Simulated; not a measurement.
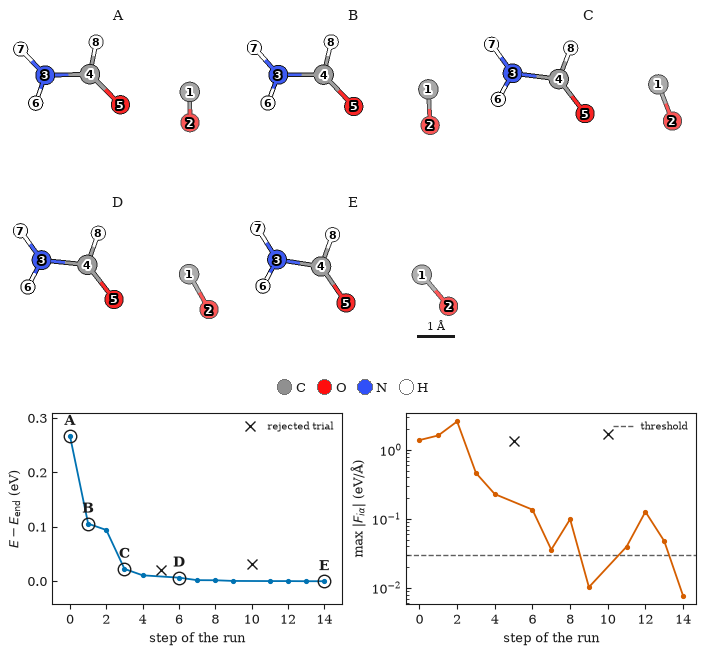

Frames of a relaxation of C₂H₃NO₂ (coarse preliminary run), marked on the history of the run. Style: ball-and-stick. Shown from a free direction.

Theory: RKS PBE-D4/def2-SVP. Settings: force threshold 0.03 eV/Å; at most 250 steps.

### What happens along the run?

The atom that moves furthest after the best rigid fit is O2 (0.70 Å). Largest moves by element: O 0.70 Å, C 0.57 Å, H 0.26 Å, N 0.15 Å. Near-neighbour distances that change, for instance: C4–H8 1.103 → 1.127 Å, N3–C4 1.340 → 1.362 Å, C4–O5 1.207 → 1.224 Å, N3–H7 1.004 → 1.019 Å. After 12 accepted moves (14 points after the start) the energy has fallen by 0.267 eV. Largest force component: 1.4 eV/Å at the start, 0.0077 eV/Å at the end. The line search rejected the trial steps at points 5, 10 of the run, counted from 0. The forces were under the threshold at step 9 (counted from 0), but the run went on from there. The run took 11 s on 4 threads of Arm Neoverse V1, with other jobs on the host. From step 0 to 1: C1 moves most (0.19 Å), energy −0.161 eV. From step 1 to 3: C1 moves most (0.30 Å), energy −0.083 eV. From step 3 to 6: O2 moves most (0.19 Å), energy −0.016 eV. From step 6 to 14: O2 moves most (0.24 Å), energy −0.007 eV.

Limits of the set-up: the start holds two separate molecules, 2.2 Å apart at their closest, whose relative position is a soft coordinate.
